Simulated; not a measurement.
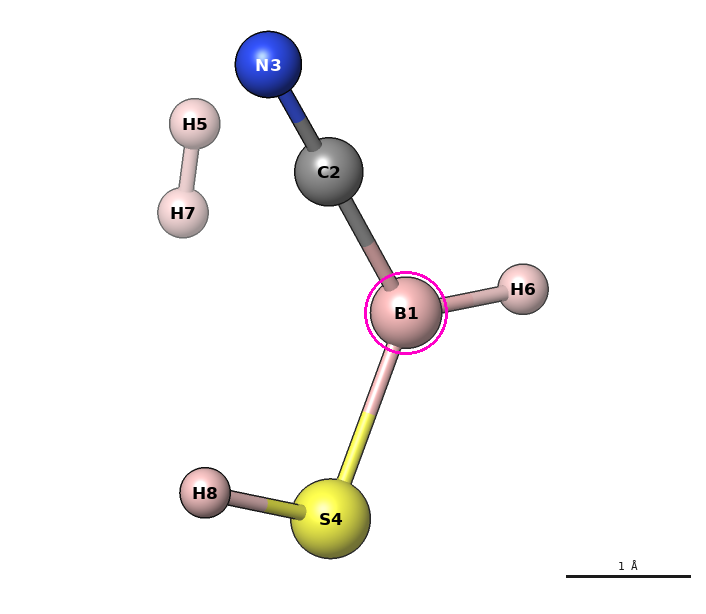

Orthographic view. Atoms fade into the background with distance from the viewer. The geometry was computed by an optimisation with PBE-D4/def2-SVP. No frequency run is at hand to confirm it as a minimum.

### Name the neighbours of the circled atom.

The circled atom is B1; it is bonded to C2, S4, H6.

### Of B1 and H6, which is nearer the viewer?

B1; the bond to H6 points away from the viewer, so it looks shorter than its 1.21 Å.

### Which atom is nearest the viewer?

N3, 1.7 Å in front of the mean position.

Run time: the calculation behind this (8 atoms in its input) took 29 s of wall time on 2 threads of Arm Neoverse V2. The host was shared, so the time is rough. The program was a development build.
